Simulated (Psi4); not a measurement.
## Single-point calculation of AlH₂F

System: AlH₂F.
Method: PBE/def2-TZVPP, RKS, dispersion D4 (Psi4 1.11).

The geometry was optimised with PBE0/def2-TZVP.

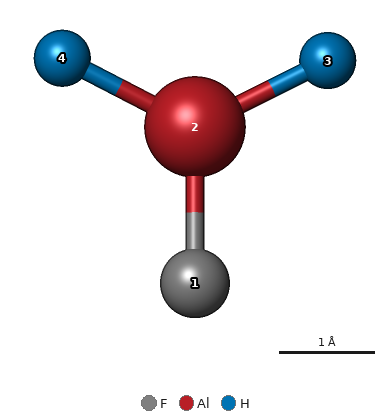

**Figure 1.** The structure as given in the input (ball-and-stick view, seen on its broad side; atoms are numbered from 1 in the order of the input). Sticks mark near contacts. Bond lengths as drawn: Al–F 1.65 Å and Al–H 1.58 Å.

Input file (input.in):
```
memory 3300 mb

molecule system {
  0 1
  F     -0.328660    -0.040120     1.576060
  Al     0.038160    -0.022430    -0.032680
  H     -0.394540    -1.280620    -0.876960
  H      0.790510     1.249860    -0.578890
  symmetry c1
}

set {
  basis                def2-TZVPP
  scf_type             df
  dft_radial_points    99
  dft_spherical_points 590
}

energy("pbe-d4")
print_variables()
```

Machine: 2 threads of Intel Xeon @ 2.50GHz (Skylake/Cascade Lake), 160 GiB of memory available, shared host.

Launch command:
```bash
psi4 -n 2 input.in input.out
```

The program's output:
```
Psi4 1.11 release

   => Loading Basis Set <=

    Name: DEF2-TZVPP
    Role: ORBITAL
    Keyword: BASIS

   => PBE-D4(BJ,EEQ)ATM: Empirical Dispersion <=

        a1 =       0.385750
        a2 =       4.806885
       alp =      16.000000
        s6 =       1.000000
        s8 =       0.959481
        s9 =       1.000000
        ga =       3.000000
        gc =       2.000000
        wf =       6.000000

         ---------------------------------------------------------
                                   SCF
                              RKS Reference
                        2 Threads,   3147 MiB Core
         ---------------------------------------------------------

  ==> Geometry <==

    Molecular point group: c1
    Full point group: C1

    Geometry (in Angstrom), charge = 0, multiplicity = 1:

       Center              X                  Y                   Z               Mass
    ------------   -----------------  -----------------  -----------------  -----------------
         F           -0.228331386083    -0.010983729545     1.001140022434    18.998403162730
         AL           0.138488613917     0.006706270455    -0.607599977566    26.981538530000
         H           -0.294211386083    -1.251483729545    -1.451879977566     1.007825032230
         H            0.890838613917     1.278996270455    -1.153809977566     1.007825032230

  Running in c1 symmetry.

  Rotational constants: A =      4.23648  B =      0.49414  C =      0.44252 [cm^-1]
  Rotational constants: A = 127006.52776  B =  14813.83822  C =  13266.46194 [MHz]
  Nuclear repulsion =   49.904399996901098

  Charge       = 0
  Multiplicity = 1
  Electrons    = 24
  Nalpha       = 12
  Nbeta        = 12

  ==> Algorithm <==

  SCF Algorithm Type is DF.
  DIIS enabled.
  MOM disabled.
  Fractional occupation disabled.
  Guess Type is SAD.
  Energy threshold   = 1.00e-06
  Density threshold  = 1.00e-06
  Integral threshold = 1.00e-12

  ==> Primary Basis <==

  Basis Set: DEF2-TZVPP
    Blend: DEF2-TZVPP
    Number of shells: 37
    Number of basis functions: 101
    Number of Cartesian functions: 114
    Spherical Harmonics?: true
    Max angular momentum: 3

  ==> DFT Potential <==

   => LibXC <=

    Version 7.1.2

   => Composite Functional: PBE-D4BJEEQATM <=

    PBE GGA Exchange-Correlation Functional

    Deriv               =              1
    GGA                 =           TRUE
    Meta                =          FALSE

    Exchange Hybrid     =          FALSE
    MP2 Hybrid          =          FALSE

   => Exchange Functionals <=

    1.0000     XC_GGA_X_PBE

   => Correlation Functionals <=

    1.0000     XC_GGA_C_PBE

   => LibXC Density Thresholds  <==

    XC_GGA_C_PBE:  1.00E-12
    XC_GGA_X_PBE:  1.00E-15

   => Molecular Quadrature <=

    Radial Scheme          =       TREUTLER
    Pruning Scheme         =           NONE
    Nuclear Scheme         =       TREUTLER

    Blocking Scheme        =         OCTREE
    BS radius alpha        =              1
    Pruning alpha          =              1
    Radial Points          =             99
    Spherical Points       =            590
    Total Points           =         224761
    Total Blocks           =           1676
    Max Points             =            256
    Max Functions          =            100
    Weights Tolerance      =       1.00E-15

   => Loading Basis Set <=

    Name: (DEF2-TZVPP AUX)
    Role: JKFIT
    Keyword: DF_BASIS_SCF

  ==> Integral Setup <==

  DFHelper Memory: AOs need 0.021 GiB; user supplied 1.794 GiB.
  SCF_SUBTYPE=INCORE selected. In-core MEM_DF algorithm will be used.
  Using in-core AOs.

  ==> MemDFJK: Density-Fitted J/K Matrices <==

    J tasked:                   Yes
    K tasked:                    No
    wK tasked:                   No
    Memory [MiB]:              1837
    Algorithm:                 Core
    Schwarz Cutoff:           1E-12
    Mask sparsity (%):       0.4313
    Fitting Condition:        1E-10

   => Auxiliary Basis Set <=

  Basis Set: (DEF2-TZVPP AUX)
    Blend: DEF2-UNIVERSAL-JKFIT
    Number of shells: 75
    Number of basis functions: 241
    Number of Cartesian functions: 288
    Spherical Harmonics?: true
    Max angular momentum: 4

  Cached 100.0% of DFT collocation blocks in 0.511 [GiB].

  Minimum eigenvalue in the overlap matrix is 5.6600811772E-03.
  Reciprocal condition number of the overlap matrix is 1.2943360983E-03.
    Using symmetric orthogonalization.

  ==> Pre-Iterations <==

  SCF Guess: Superposition of Atomic Densities via on-the-fly atomic UHF (no occupation information).

   -------------------------
    Irrep   Nso     Nmo
   -------------------------
     A        101     101
   -------------------------
    Total     101     101
   -------------------------

  ==> Iterations <==

                           Total Energy        Delta E     RMS |[F,P]|

   @DF-RKS iter SAD:  -342.83633115838438   -3.42836e+02   0.00000e+00
   @DF-RKS iter   1:  -343.23197190179923   -3.95641e-01   5.69893e-03 DIIS/ADIIS
   @DF-RKS iter   2:  -342.74547489071148    4.86497e-01   1.33886e-02 DIIS/ADIIS
   @DF-RKS iter   3:  -343.33580107414036   -5.90326e-01   1.33546e-03 DIIS/ADIIS
   @DF-RKS iter   4:  -343.34342174835524   -7.62067e-03   2.41578e-04 DIIS/ADIIS
   @DF-RKS iter   5:  -343.34351573156118   -9.39832e-05   7.71780e-05 DIIS
   @DF-RKS iter   6:  -343.34353965504641   -2.39235e-05   1.49091e-05 DIIS
   @DF-RKS iter   7:  -343.34354046956747   -8.14521e-07   1.25928e-06 DIIS
   @DF-RKS iter   8:  -343.34354048052933   -1.09619e-08   2.06575e-07 DIIS
  Energy and wave function converged.

  ==> Post-Iterations <==

   Electrons on quadrature grid:
      Ntotal   =   23.9999997788 ; deviation = -2.212e-07

    Orbital Energies [Eh]
    ---------------------

    Doubly Occupied:

       1A    -55.388452     2A    -24.221272     3A     -3.949000
       4A     -2.557242     5A     -2.549225     6A     -2.546421
       7A     -1.043813     8A     -0.411983     9A     -0.352609
      10A     -0.351718    11A     -0.337514    12A     -0.273952

    Virtual:

      13A     -0.078773    14A     -0.024525    15A      0.006594
      16A      0.077167    17A      0.097517    18A      0.112851
      19A      0.152737    20A      0.164800    21A      0.169197
      22A      0.188910    23A      0.237705    24A      0.278421
      25A      0.309328    26A      0.377923    27A      0.411063
      28A      0.540940    29A      0.593758    30A      0.596232
      31A      0.602459    32A      0.624475    33A      0.654116
      34A      0.671592    35A      0.701208    36A      0.722240
      37A      0.752693    38A      0.766650    39A      0.835406
      40A      0.841833    41A      0.841884    42A      0.898767
      43A      0.943966    44A      1.040747    45A      1.044983
      46A      1.083119    47A      1.297626    48A      1.332126
      49A      1.409463    50A      1.784533    51A      1.844789
      52A      1.900480    53A      1.987796    54A      2.044314
      55A      2.264722    56A      2.320537    57A      2.466864
      58A      2.504194    59A      2.622778    60A      2.953605
      61A      3.005421    62A      3.101195    63A      3.120892
      64A      3.139352    65A      3.176982    66A      3.180542
      67A      3.230200    68A      3.244261    69A      3.251713
      70A      3.398088    71A      3.419425    72A      3.431794
      73A      3.492068    74A      3.515270    75A      3.527751
      76A      3.748709    77A      3.786852    78A      3.827906
      79A      3.836085    80A      3.876286    81A      4.056797
      82A      4.152650    83A      4.341186    84A      4.444327
      85A      6.738992    86A      6.747294    87A      6.751816
      88A      6.751944    89A      6.752938    90A      6.760391
      91A      6.790986    92A      8.044211    93A      8.170221
      94A      8.278150    95A      8.388036    96A      8.486564
      97A      8.586950    98A      8.973135    99A      9.315033
     100A      9.480620   101A     56.334837

    Final Occupation by Irrep:
              A
    DOCC [    12 ]
    NA   [    12 ]
    NB   [    12 ]

  @DF-RKS Final Energy:  -343.34354048052933

   => Energetics <=

    Nuclear Repulsion Energy =             49.9043999969010983
    One-Electron Energy =                -577.4546261573668744
    Two-Electron Energy =                 213.8543017840854077
    DFT Exchange-Correlation Energy =     -29.6464227062051933
    Empirical Dispersion Energy =          -0.0011933979437569
    VV10 Nonlocal Energy =                  0.0000000000000000
    Total Energy =                       -343.3435404805293274

Computation Completed

Properties will be evaluated at   0.000000,   0.000000,   0.000000 [a0]

Properties computed using the SCF density matrix

 Multipole Moments:

 ------------------------------------------------------------------------------------
     Multipole            Electronic (a.u.)      Nuclear  (a.u.)        Total (a.u.)
 ------------------------------------------------------------------------------------

 L = 1.  Multiply by 2.5417464519 to convert [e a0] to [Debye]
 Dipole X            :         -0.5370501            0.6462802            0.1092301
 Dipole Y            :         -0.0238970            0.0299342            0.0060372
 Dipole Z            :          2.3379409           -2.8236845           -0.4857436
 Magnitude           :                                                    0.4979101

 ------------------------------------------------------------------------------------

	total time  =          6 seconds =       0.10 minutes

  Variable Map:
  ----------------------------------------------------------------------------
  "CURRENT ENERGY"                                 =>    -343.343540480529
  "CURRENT REFERENCE ENERGY"                       =>    -343.343540480529
  "DD SOLVATION ENERGY"                            =>       0.000000000000
  "DFT FUNCTIONAL TOTAL ENERGY"                    =>    -343.342347082586
  "DFT TOTAL ENERGY"                               =>    -343.343540480529
  "DFT VV10 ENERGY"                                =>       0.000000000000
  "DFT XC ENERGY"                                  =>     -29.646422706205
  "DISPERSION CORRECTION ENERGY"                   =>      -0.001193397944
  "GRID ELECTRONS ALPHA"                           =>      11.999999889400
  "GRID ELECTRONS BETA"                            =>      11.999999889400
  "GRID ELECTRONS TOTAL"                           =>      23.999999778799
  "NUCLEAR REPULSION ENERGY"                       =>      49.904399996901
  "ONE-ELECTRON ENERGY"                            =>    -577.454626157367
  "PBE-D4(BJ,EEQ)ATM DISPERSION CORRECTION ENERGY" =>      -0.001193397944
  "PCM POLARIZATION ENERGY"                        =>       0.000000000000
  "PE ENERGY"                                      =>       0.000000000000
  "SCF ITERATION ENERGY"                           =>    -343.343540480529
  "SCF ITERATIONS"                                 =>       8.000000000000
  "SCF TOTAL ENERGY"                               =>    -343.343540480529
  "TWO-ELECTRON ENERGY"                            =>     213.854301784085
  "XC GRID RADIAL POINTS"                          =>      99.000000000000
  "XC GRID SPHERICAL POINTS"                       =>     590.000000000000
  "XC GRID TOTAL POINTS"                           =>  224761.000000000000

  Array Variable Map:
  ----------------------------------------------------------------------------
  "CURRENT DIPOLE"                                 =>       0.109230072524 ... -0.485743574271 1 by 3
  "SCF DIPOLE"                                     =>       0.109230072524 ... -0.485743574271 1 by 3
  "SCF TOTAL ENERGIES"                             =>    -342.836331158384 ... -343.343540480529 1 by 9

    Psi4 run time: 0:00:06.16
```

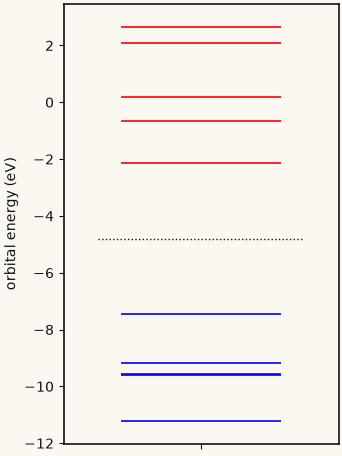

**Figure 2.** Orbital energies near the frontier; the dotted line parts filled from empty levels, and levels within 0.02 eV of each other stand side by side. Highest filled −7.45 eV, lowest empty −2.14 eV, 5.31 eV apart.

Key numbers:

| quantity | value |
| --- | --- |
| outcome | converged |
| total energy | −343.343540 hartree |
| dispersion energy | −0.001193 hartree |
| basis functions | 101 |
| HOMO | −7.45 eV |
| LUMO | −2.14 eV |
| dipole moment | 1.27 D |
| wall time | 8.1 s (CPU time 18 s) |
| peak memory | 0.78 GiB |
